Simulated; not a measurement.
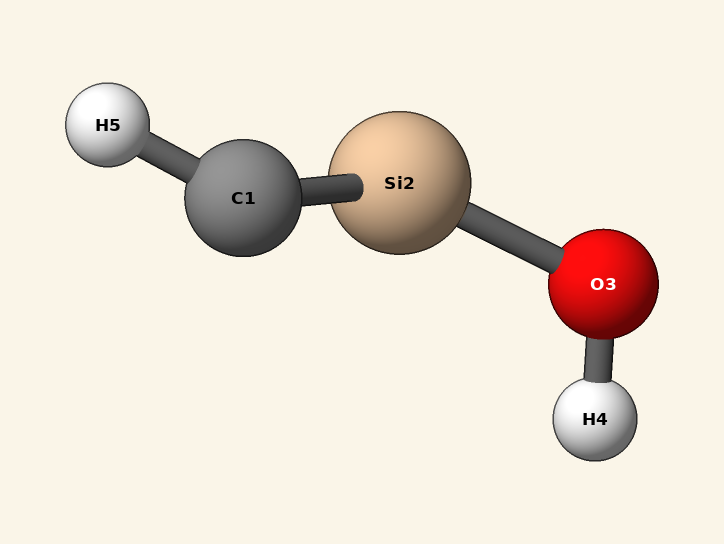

The questions are on Mulliken charges. The computed structure is the end point of a PBE-D4/def2-SVP optimisation. No frequency run is at hand to confirm it as a minimum. Method: RKS PBE-D4/def2-SVP.

List the Mulliken charges.

| atom | value (e) |
| --- | --- |
| C1 | −0.27 |
| Si2 | 0.31 |
| O3 | −0.33 |
| H4 | 0.21 |
| H5 | 0.08 |

Mulliken values depend strongly on the basis set and can even reverse the polarity of a bond.

Run time: the run behind this (5 atoms in its input) took 8 s on 2 threads of Arm Neoverse V1. The host was shared, and the program was a development build.
